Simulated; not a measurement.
# Formation energy of As_C in C

As on a C site (As_C) in C (Fd3̄m), in a supercell of 128 atoms. The energies are PBEsol results of an electronic-structure code. Formation energies are given with chemical potentials of the pure elements. The solid line is the lowest formation energy, dotted lines continue each charge state, and the slope is the charge.

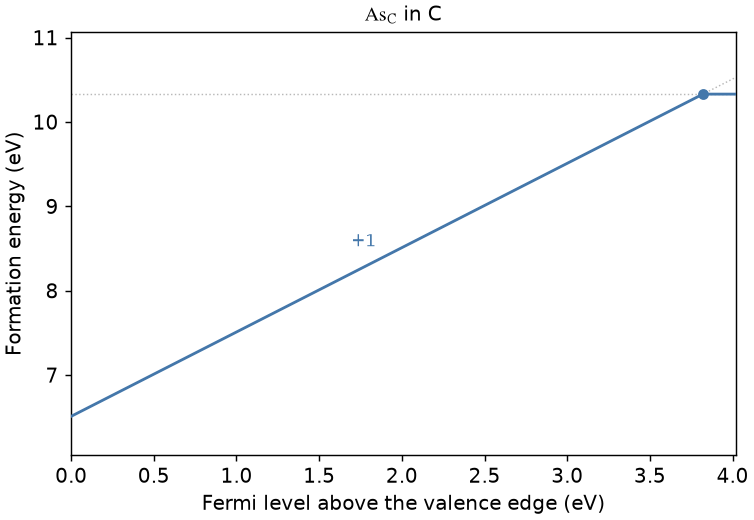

From the valence edge to the conduction edge the lowest charge state goes +1 → 0. The transition level is ε(+1/0) = 3.82 eV above the valence edge. ε(+1/0) lies so close to a band edge that a cell of 128 atoms can't tell it from a shallow level.

Charge states from +1 to −1 were run. In charge state −1 carriers would sit in a band of the host, so it is left out. The corrections for finite cell size reach 0.64 eV. The gap of 4.02 eV is that of PBEsol, which is as a rule too small; with a hybrid functional levels can move by an eV or more too. As is taken from the pure element. If one of its compounds is more stable under these conditions, the defect costs more, by the same amount in every charge state.

Values given without a source come from calculations.

Wall times in the study that this comes from, which may hold more runs than are used here, all on 4 threads of Arm Neoverse V1, shared host:

| run | level | formula | atoms | charge | k-mesh | cutoff | runs | wall time |
| --- | --- | --- | --- | --- | --- | --- | --- | --- |
| relaxation of atoms | PBEsol | AsC127 | 128 | -1 | 1×1×1 | 420 eV | 1 | 2.5 min |
| relaxation of atoms | PBEsol, spin-polarised | AsC127 | 128 | 0 | 1×1×1 | 420 eV | 1 | 8.5 min |
| relaxation of atoms | PBEsol | AsC127 | 128 | +1 | 1×1×1 | 420 eV | 1 | 1.7 min |
| relaxation of atoms | PBEsol, spin-polarised | AsC127 | 128 | -1 | 1×1×1 | 420 eV | 1 | 6.8 min |
| relaxation of atoms and bands | PBEsol | C | 2 | 0 | 4×4×4 | 420 eV | 1 | 0.65 s |
| SCF, from a saved state | PBEsol | AsC127 | 128 | -1 | 2×2×2 | 420 eV | 1 | 1.7 min |
| SCF, from a saved state | PBEsol, spin-polarised | AsC127 | 128 | 0 | 2×2×2 | 420 eV | 3 | 1.8 to 3.1 min each |
| SCF and fields at the nuclei, from a saved state | PBEsol, spin-polarised | AsC127 | 128 | 0 | 2×2×2 | 420 eV | 1 | 4.5 min |
| SCF, from a saved state | PBEsol | AsC127 | 128 | +1 | 2×2×2 | 420 eV | 1 | 62 s |
| SCF and fields at the nuclei, from a saved state | PBEsol, spin-polarised | AsC127 | 128 | -1 | 2×2×2 | 420 eV | 1 | 3.2 min |
| SCF and bands | PBEsol | C | 2 | 0 | 8×8×8 | 420 eV | 1 | 0.65 s |
| place-levels (post-processing) | PBEsol | AsC127 | 128 | 0 | – | – | 1 | 0.73 s |

Each time is that of one step. Some steps read the files of earlier runs, which need not all be listed here.
